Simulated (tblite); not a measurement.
# Geometry relaxation, with input and output: C₃H₇BGe (part 1 of 2)

System: C₃H₇BGe.
Method: GFN2-xTB geometry optimisation, gas phase (tblite 0.8.0).

It belongs to a series of runs on one base structure; here: constitutional isomer.

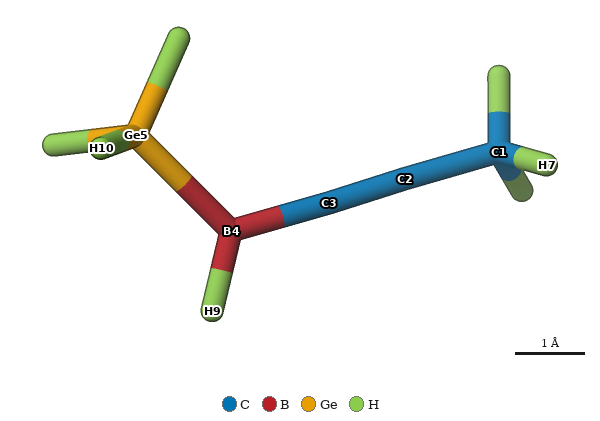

**Figure 1.** The starting structure (stick view, seen at a tilt; atoms are numbered from 1 in the order of the input). Sticks mark near contacts.

**The input**
```
{"job": {"kind": "relax", "xc": "GFN2-xTB", "basis": "xTB"}, "charge": 0, "multiplicity": 1}
C      2.506100     1.345500     0.435600
C      1.377800     0.411600     0.321800
C      0.473100    -0.371700     0.248200
B     -0.707100    -1.344700     0.125300
Ge    -2.513300    -0.703200    -0.479800
H      2.229900     2.291600    -0.086700
H      2.703600     1.563900     1.502100
H      3.406700     0.911000    -0.028400
H     -0.545900    -2.492700     0.412500
H     -3.567200    -0.964900     0.626000
H     -2.920500    -1.462500    -1.778000
H     -2.442000     0.815300    -0.780600
```

The first line tells a small driver script what to run in tblite; the rest is the geometry in Å.

Machine: 1 CPU thread, shared host.

Run as:
```bash
OMP_NUM_THREADS=1 python <driver script> task.json out
```

**Output**
```
step      E/eV     max force
  0    -355.31899    2.523
  1    -355.29089    4.729
  2    -355.42334    0.825
  3    -355.46735    0.699
  4    -355.50946    1.050
  5    -355.53060    0.428
  6    -355.54115    0.260
  7    -355.54858    0.281
  8    -355.55300    0.241
  9    -355.55659    0.161
 10    -355.55908    0.116
 11    -355.56061    0.113
 12    -355.56123    0.079
 13    -355.56155    0.054
 14    -355.56179    0.054
 15    -355.56193    0.036
 16    -355.56200    0.023
 17    -355.56204    0.022
 18    -355.56207    0.028
 19    -355.56212    0.032
 20    -355.56218    0.038
 21    -355.56224    0.027
 22    -355.56227    0.011
 23    -355.56228    0.011
 24    -355.56229    0.016
 25    -355.56231    0.020
 26    -355.56233    0.018
 27    -355.56235    0.015
 28    -355.56236    0.008
```

**Trajectory as extended XYZ (Å, eV, eV/Å), 29 frames, from step=0 to step=28**
```
12
Properties=species:S:1:pos:R:3:forces:R:3 step=0 energy=-355.31899
C     2.5061    1.3455    0.4356   -0.6080   0.0810  -0.1920
C     1.3778    0.4116    0.3218    1.6430   1.2170   0.2430
C     0.4731   -0.3717    0.2482   -1.8830  -1.6680  -0.1940
B    -0.7071   -1.3447    0.1253    1.0360   0.2800   0.2850
Ge   -2.5133   -0.7032   -0.4798    0.2890   0.0370  -0.0330
H     2.2299    2.2916   -0.0867    0.3170  -0.5880   0.3740
H     2.7036    1.5639    1.5021   -0.0880  -0.1410  -0.5510
H     3.4067    0.9110   -0.0284   -0.3740   0.1870   0.2170
H    -0.5459   -2.4927    0.4125    0.0550   0.4860  -0.1050
H    -3.5672   -0.9649    0.6260    0.1920   0.2240  -0.6820
H    -2.9205   -1.4625   -1.7780   -0.1310   0.5130   0.6170
H    -2.4420    0.8153   -0.7806   -0.4490  -0.6290   0.0210
12
Properties=species:S:1:pos:R:3:forces:R:3 step=1 energy=-355.29089
C     2.4975    1.3467    0.4329    0.2000   0.2860  -0.0450
C     1.4013    0.4289    0.3253   -3.5140  -3.1580  -0.2070
C     0.4462   -0.3955    0.2454    3.2730   2.7240   0.2670
B    -0.6923   -1.3407    0.1293    0.1400  -0.2210   0.1320
Ge   -2.5092   -0.7027   -0.4802    0.3750  -0.0300   0.0370
H     2.2344    2.2832   -0.0814    0.2040  -0.1690   0.1610
H     2.7023    1.5619    1.4943   -0.0540  -0.0830  -0.3630
H     3.4013    0.9137   -0.0253   -0.2740   0.1650   0.1740
H    -0.5452   -2.4857    0.4110    0.0720   0.3300  -0.0650
H    -3.5644   -0.9617    0.6163    0.1530   0.2090  -0.6230
H    -2.9223   -1.4551   -1.7691   -0.1440   0.4610   0.5320
H    -2.4484    0.8063   -0.7803   -0.4310  -0.5160  -0.0010
12
Properties=species:S:1:pos:R:3:forces:R:3 step=2 energy=-355.42334
C     2.4961    1.3489    0.4317   -0.2260  -0.2710  -0.0230
C     1.3852    0.4133    0.3250   -0.5480  -0.5790   0.0230
C     0.4596   -0.3848    0.2463    0.6750   0.4720   0.0550
B    -0.6868   -1.3409    0.1315    0.2190   0.0240   0.0960
Ge   -2.5054   -0.7027   -0.4801    0.3940  -0.0430   0.0670
H     2.2372    2.2795   -0.0786    0.0980  -0.0410   0.0580
H     2.7016    1.5608    1.4894   -0.0710  -0.0740  -0.2590
H     3.3979    0.9156   -0.0232   -0.2510   0.1130   0.1240
H    -0.5444   -2.4814    0.4101    0.1130   0.2370  -0.0320
H    -3.5626   -0.9593    0.6091    0.1460   0.1950  -0.5840
H    -2.9239   -1.4498   -1.7629   -0.1380   0.4240   0.4850
H    -2.4532    0.8001   -0.7802   -0.4100  -0.4560  -0.0090
12
Properties=species:S:1:pos:R:3:forces:R:3 step=3 energy=-355.46735
C     2.4889    1.3442    0.4303   -0.2060  -0.2640  -0.0110
C     1.3803    0.4060    0.3264    0.5600   0.4080   0.0920
C     0.4657   -0.3819    0.2466   -0.3550  -0.4310  -0.0200
B    -0.6774   -1.3392    0.1348    0.0770   0.0950   0.0300
Ge   -2.4962   -0.7034   -0.4790    0.3830  -0.0610   0.1050
H     2.2407    2.2757   -0.0756    0.0000   0.0360  -0.0180
H     2.6998    1.5586    1.4815   -0.0780  -0.0650  -0.0890
H     3.3910    0.9188   -0.0196   -0.1440   0.0080   0.0390
H    -0.5419   -2.4743    0.4089    0.1510   0.0900   0.0130
H    -3.5587   -0.9543    0.5941    0.1130   0.1660  -0.4950
H    -2.9273   -1.4388   -1.7502   -0.1330   0.3460   0.3800
H    -2.4636    0.7879   -0.7803   -0.3670  -0.3280  -0.0270
12
Properties=species:S:1:pos:R:3:forces:R:3 step=4 energy=-355.50946
C     2.4780    1.3366    0.4282   -0.0310  -0.0620   0.0030
C     1.3799    0.4004    0.3296    0.8040   0.6710   0.0760
C     0.4697   -0.3838    0.2469   -0.5920  -0.6440  -0.0230
B    -0.6650   -1.3358    0.1394   -0.1530   0.0570  -0.0440
Ge   -2.4777   -0.7054   -0.4755    0.3090  -0.0640   0.1380
H     2.2452    2.2712   -0.0719   -0.1180   0.1230  -0.1050
H     2.6960    1.5546    1.4704   -0.0700  -0.0400   0.1610
H     3.3804    0.9225   -0.0147    0.0430  -0.1380  -0.0860
H    -0.5360   -2.4640    0.4078    0.1840  -0.1140   0.0710
H    -3.5520   -0.9451    0.5665    0.0400   0.1090  -0.3150
H    -2.9340   -1.4190   -1.7276   -0.1270   0.1980   0.1830
H    -2.4832    0.7670   -0.7810   -0.2880  -0.0970  -0.0580
12
Properties=species:S:1:pos:R:3:forces:R:3 step=5 energy=-355.53060
C     2.4720    1.3326    0.4269    0.1550   0.1470   0.0140
C     1.3832    0.3995    0.3321    0.3170   0.2870   0.0070
C     0.4714   -0.3880    0.2475   -0.2040  -0.2940   0.0190
B    -0.6603   -1.3337    0.1416   -0.1670  -0.0500  -0.0380
Ge   -2.4606   -0.7077   -0.4709    0.1660  -0.0170   0.1010
H     2.2462    2.2702   -0.0712   -0.1550   0.1210  -0.1190
H     2.6925    1.5514    1.4662   -0.0550  -0.0210   0.2520
H     3.3745    0.9224   -0.0131    0.1290  -0.1850  -0.1330
H    -0.5290   -2.4595    0.4083    0.1770  -0.1880   0.0880
H    -3.5471   -0.9372    0.5433   -0.0300   0.0580  -0.1530
H    -2.9406   -1.4028   -1.7101   -0.1150   0.0810   0.0340
H    -2.5010    0.7521   -0.7824   -0.2170   0.0610  -0.0720
12
Properties=species:S:1:pos:R:3:forces:R:3 step=6 energy=-355.54115
C     2.4723    1.3336    0.4265    0.1890   0.1770   0.0200
C     1.3859    0.4003    0.3330   -0.0420  -0.0110  -0.0340
C     0.4729   -0.3917    0.2485    0.0970  -0.0090   0.0440
B    -0.6608   -1.3340    0.1422   -0.0210  -0.1270   0.0140
Ge   -2.4495   -0.7090   -0.4670    0.0130   0.0460   0.0210
H     2.2439    2.2719   -0.0730   -0.1240   0.0710  -0.0830
H     2.6898    1.5495    1.4685   -0.0400  -0.0090   0.1980
H     3.3738    0.9192   -0.0146    0.1100  -0.1420  -0.1080
H    -0.5224   -2.4604    0.4101    0.1480  -0.1580   0.0750
H    -3.5453   -0.9324    0.5293   -0.0700   0.0280  -0.0550
H    -2.9459   -1.3934   -1.7009   -0.0950   0.0260  -0.0250
H    -2.5136    0.7459   -0.7845   -0.1660   0.1080  -0.0670
12
Properties=species:S:1:pos:R:3:forces:R:3 step=7 energy=-355.54858
C     2.4763    1.3372    0.4268    0.1080   0.0910   0.0150
C     1.3879    0.4015    0.3330   -0.1830  -0.1360  -0.0450
C     0.4753   -0.3949    0.2500    0.2390   0.1380   0.0510
B    -0.6615   -1.3369    0.1429    0.1450  -0.1450   0.0620
Ge   -2.4419   -0.7088   -0.4641   -0.1040   0.0920  -0.0560
H     2.2398    2.2747   -0.0760   -0.0570   0.0000  -0.0230
H     2.6872    1.5480    1.4741   -0.0210   0.0000   0.0750
H     3.3756    0.9141   -0.0178    0.0420  -0.0510  -0.0460
H    -0.5148   -2.4645    0.4129    0.1120  -0.1030   0.0540
H    -3.5456   -0.9285    0.5188   -0.0930   0.0080   0.0130
H    -2.9515   -1.3867   -1.6953   -0.0690  -0.0010  -0.0470
H    -2.5255    0.7441   -0.7873   -0.1190   0.1100  -0.0540
12
Properties=species:S:1:pos:R:3:forces:R:3 step=8 energy=-355.55300
C     2.4804    1.3405    0.4273    0.0110  -0.0050   0.0060
C     1.3890    0.4027    0.3323   -0.1290  -0.1010  -0.0310
C     0.4784   -0.3966    0.2517    0.2060   0.1180   0.0430
B    -0.6594   -1.3412    0.1443    0.1960  -0.1000   0.0670
Ge   -2.4396   -0.7070   -0.4634   -0.1140   0.0860  -0.0750
H     2.2360    2.2766   -0.0784    0.0030  -0.0500   0.0250
H     2.6853    1.5473    1.4792   -0.0050   0.0050  -0.0310
H     3.3777    0.9100   -0.0207   -0.0180   0.0250   0.0090
H    -0.5083   -2.4692    0.4157    0.0860  -0.0650   0.0390
H    -3.5477   -0.9263    0.5134   -0.0950   0.0010   0.0390
H    -2.9560   -1.3831   -1.6933   -0.0520  -0.0090  -0.0500
H    -2.5345    0.7456   -0.7899   -0.0890   0.0950  -0.0430
12
Properties=species:S:1:pos:R:3:forces:R:3 step=9 energy=-355.55659
C     2.4837    1.3428    0.4279   -0.0640  -0.0730  -0.0030
C     1.3900    0.4040    0.3314   -0.0060  -0.0120  -0.0070
C     0.4827   -0.3978    0.2538    0.0920   0.0190   0.0280
B    -0.6543   -1.3463    0.1465    0.1520  -0.0290   0.0430
Ge   -2.4398   -0.7040   -0.4641   -0.0630   0.0460  -0.0510
H     2.2329    2.2773   -0.0800    0.0490  -0.0710   0.0540
H     2.6836    1.5468    1.4830    0.0100   0.0090  -0.1020
H     3.3791    0.9071   -0.0230   -0.0550   0.0790   0.0490
H    -0.5010   -2.4747    0.4188    0.0670  -0.0330   0.0260
H    -3.5514   -0.9245    0.5098   -0.0800   0.0010   0.0440
H    -2.9607   -1.3804   -1.6929   -0.0380  -0.0100  -0.0490
H    -2.5436    0.7488   -0.7930   -0.0640   0.0740  -0.0320
12
Properties=species:S:1:pos:R:3:forces:R:3 step=10 energy=-355.55908
C     2.4848    1.3433    0.4281   -0.0810  -0.0810  -0.0080
C     1.3911    0.4051    0.3306    0.0740   0.0430   0.0110
C     0.4870   -0.3989    0.2558   -0.0100  -0.0720   0.0150
B    -0.6479   -1.3503    0.1489    0.0590   0.0180   0.0100
Ge   -2.4407   -0.7010   -0.4654   -0.0050   0.0030  -0.0120
H     2.2316    2.2764   -0.0800    0.0620  -0.0530   0.0510
H     2.6826    1.5465    1.4837    0.0210   0.0120  -0.1070
H     3.3791    0.9065   -0.0238   -0.0480   0.0890   0.0560
H    -0.4944   -2.4793    0.4216    0.0520  -0.0070   0.0170
H    -3.5555   -0.9230    0.5078   -0.0540   0.0050   0.0340
H    -2.9650   -1.3785   -1.6934   -0.0260  -0.0080  -0.0450
H    -2.5516    0.7526   -0.7959   -0.0440   0.0510  -0.0220
12
Properties=species:S:1:pos:R:3:forces:R:3 step=11 energy=-355.56061
C     2.4842    1.3424    0.4281   -0.0510  -0.0450  -0.0080
C     1.3922    0.4056    0.3303    0.0710   0.0320   0.0160
C     0.4905   -0.4004    0.2574   -0.0470  -0.1020   0.0080
B    -0.6425   -1.3527    0.1507   -0.0290   0.0250  -0.0140
Ge   -2.4412   -0.6991   -0.4664    0.0240  -0.0200   0.0160
H     2.2320    2.2748   -0.0791    0.0470  -0.0110   0.0270
H     2.6823    1.5466    1.4822    0.0260   0.0150  -0.0620
H     3.3782    0.9078   -0.0231   -0.0120   0.0640   0.0370
H    -0.4890   -2.4823    0.4238    0.0400   0.0130   0.0090
H    -3.5592   -0.9219    0.5069   -0.0240   0.0080   0.0180
H    -2.9683   -1.3772   -1.6944   -0.0150  -0.0030  -0.0340
H    -2.5579    0.7558   -0.7983   -0.0290   0.0240  -0.0130
12
Properties=species:S:1:pos:R:3:forces:R:3 step=12 energy=-355.56123
C     2.4831    1.3414    0.4279   -0.0140  -0.0080  -0.0060
C     1.3928    0.4053    0.3304    0.0220  -0.0110   0.0120
C     0.4920   -0.4021    0.2583   -0.0270  -0.0740   0.0070
B    -0.6407   -1.3534    0.1513   -0.0600   0.0100  -0.0180
Ge   -2.4411   -0.6986   -0.4666    0.0140  -0.0180   0.0170
H     2.2332    2.2738   -0.0781    0.0250   0.0170   0.0050
H     2.6827    1.5469    1.4802    0.0250   0.0150  -0.0160
H     3.3775    0.9096   -0.0221    0.0190   0.0350   0.0150
H    -0.4861   -2.4830    0.4248    0.0300   0.0200   0.0050
H    -3.5611   -0.9212    0.5068   -0.0070   0.0090   0.0070
H    -2.9700   -1.3767   -1.6953   -0.0060   0.0010  -0.0210
H    -2.5611    0.7574   -0.7994   -0.0210   0.0030  -0.0070
12
Properties=species:S:1:pos:R:3:forces:R:3 step=13 energy=-355.56155
C     2.4822    1.3407    0.4277    0.0090   0.0130  -0.0030
C     1.3929    0.4045    0.3306   -0.0150  -0.0410   0.0070
C     0.4926   -0.4038    0.2589    0.0010  -0.0340   0.0060
B    -0.6409   -1.3535    0.1513   -0.0520  -0.0050  -0.0120
Ge   -2.4408   -0.6987   -0.4664   -0.0080  -0.0080   0.0060
H     2.2343    2.2736   -0.0775    0.0070   0.0250  -0.0070
H     2.6834    1.5473    1.4788    0.0190   0.0140   0.0110
H     3.3775    0.9112   -0.0213    0.0330   0.0150   0.0010
H    -0.4843   -2.4828    0.4252    0.0200   0.0190   0.0020
H    -3.5621   -0.9208    0.5069    0.0020   0.0090   0.0020
H    -2.9708   -1.3764   -1.6961    0.0000   0.0050  -0.0100
H    -2.5629    0.7581   -0.8001   -0.0150  -0.0110  -0.0020
12
Properties=species:S:1:pos:R:3:forces:R:3 step=14 energy=-355.56179
C     2.4817    1.3404    0.4275    0.0190   0.0170   0.0010
C     1.3929    0.4032    0.3310   -0.0270  -0.0470   0.0030
C     0.4928   -0.4059    0.2594    0.0190   0.0010   0.0040
B    -0.6421   -1.3536    0.1510   -0.0260  -0.0120  -0.0040
Ge   -2.4408   -0.6990   -0.4662   -0.0290   0.0030  -0.0080
H     2.2352    2.2740   -0.0771   -0.0050   0.0190  -0.0100
H     2.6843    1.5479    1.4781    0.0120   0.0100   0.0200
H     3.3782    0.9127   -0.0207    0.0310   0.0040  -0.0070
H    -0.4826   -2.4823    0.4256    0.0080   0.0110   0.0000
H    -3.5627   -0.9203    0.5070    0.0050   0.0070  -0.0010
H    -2.9713   -1.3761   -1.6969    0.0040   0.0080   0.0000
H    -2.5644    0.7583   -0.8005   -0.0100  -0.0210   0.0010
12
Properties=species:S:1:pos:R:3:forces:R:3 step=15 energy=-355.56193
C     2.4817    1.3404    0.4274    0.0160   0.0090   0.0030
C     1.3929    0.4020    0.3313   -0.0120  -0.0300   0.0010
C     0.4930   -0.4075    0.2598    0.0180   0.0160   0.0010
B    -0.6434   -1.3539    0.1507   -0.0020  -0.0070   0.0020
Ge   -2.4414   -0.6991   -0.4662   -0.0330   0.0060  -0.0140
H     2.2357    2.2746   -0.0772   -0.0100   0.0050  -0.0060
H     2.6851    1.5485    1.4780    0.0050   0.0060   0.0140
H     3.3792    0.9137   -0.0204    0.0200   0.0020  -0.0060
H    -0.4814   -2.4819    0.4259   -0.0020   0.0030   0.0000
H    -3.5631   -0.9198    0.5072    0.0040   0.0050   0.0000
H    -2.9716   -1.3758   -1.6975    0.0050   0.0070   0.0030
H    -2.5656    0.7582   -0.8008   -0.0080  -0.0220   0.0020
```

Timing: the GFN2-xTB geometry optimisation behind this (12 atoms in its input) needed 0.23 s of wall time on one thread of Intel Xeon Platinum 8259CL, with a peak memory of 0.18 GiB. The machine was shared with other jobs, which can slow a run.
